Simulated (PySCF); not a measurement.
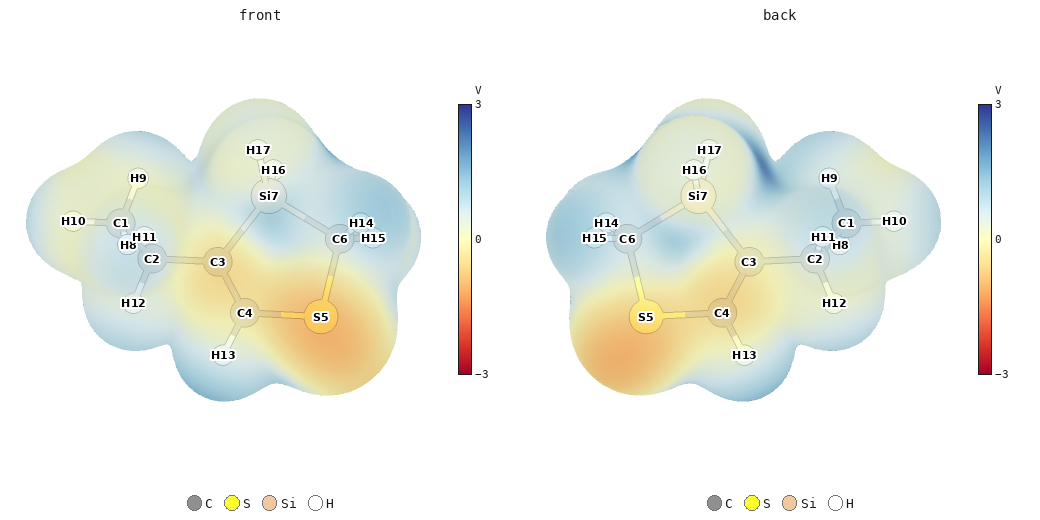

*C₅H₁₀SSi (SMILES CCC1=CSC[SiH2]1). The electrostatic potential painted on the density surface at 0.004 e/bohr³, seen from the front and from behind; the colour scale runs from red (negative) to blue (positive).*

Geometry: GFN2-xTB.

Method: PBE0/def2-SVPD, SCF density, gas phase in PySCF.

```yaml
atoms:
  - { symbol: C, position_ang: [-2.3793, -0.1324, 0.1587] }
  - { symbol: C, position_ang: [-1.3369, -0.4046, -0.9238] }
  - { symbol: C, position_ang: [0.0535, -0.3263, -0.3677] }
  - { symbol: C, position_ang: [0.8328, -1.4071, -0.2522] }
  - { symbol: S, position_ang: [2.4411, -1.3262, 0.4057] }
  - { symbol: C, position_ang: [2.5112, 0.4635, 0.7516] }
  - { symbol: Si, position_ang: [0.8447, 1.2570, 0.2462] }
  - { symbol: H, position_ang: [-2.2931, -0.8667, 0.9564] }
  - { symbol: H, position_ang: [-2.2332, 0.8580, 0.5835] }
  - { symbol: H, position_ang: [-3.3826, -0.1882, -0.2575] }
  - { symbol: H, position_ang: [-1.4461, 0.3379, -1.7187] }
  - { symbol: H, position_ang: [-1.5121, -1.3925, -1.3568] }
  - { symbol: H, position_ang: [0.5501, -2.4039, -0.5560] }
  - { symbol: H, position_ang: [2.7306, 0.5689, 1.8107] }
  - { symbol: H, position_ang: [3.3581, 0.8560, 0.1949] }
  - { symbol: H, position_ang: [1.0471, 2.2576, -0.8070] }
  - { symbol: H, position_ang: [0.2072, 1.8609, 1.4212] }
```

**Describe the electrostatic potential map.**

The most negative region (about −1.1 V) lies over S5, the most positive (about +2.1 V) over Si7.

Run time: the TDDFT PBE0/def2-SVPD run behind this (17 atoms in its input) took 90 s (wall time) on one thread of Arm Neoverse N1, with a peak memory of 0.87 GiB. The host was shared, so the time is rough.
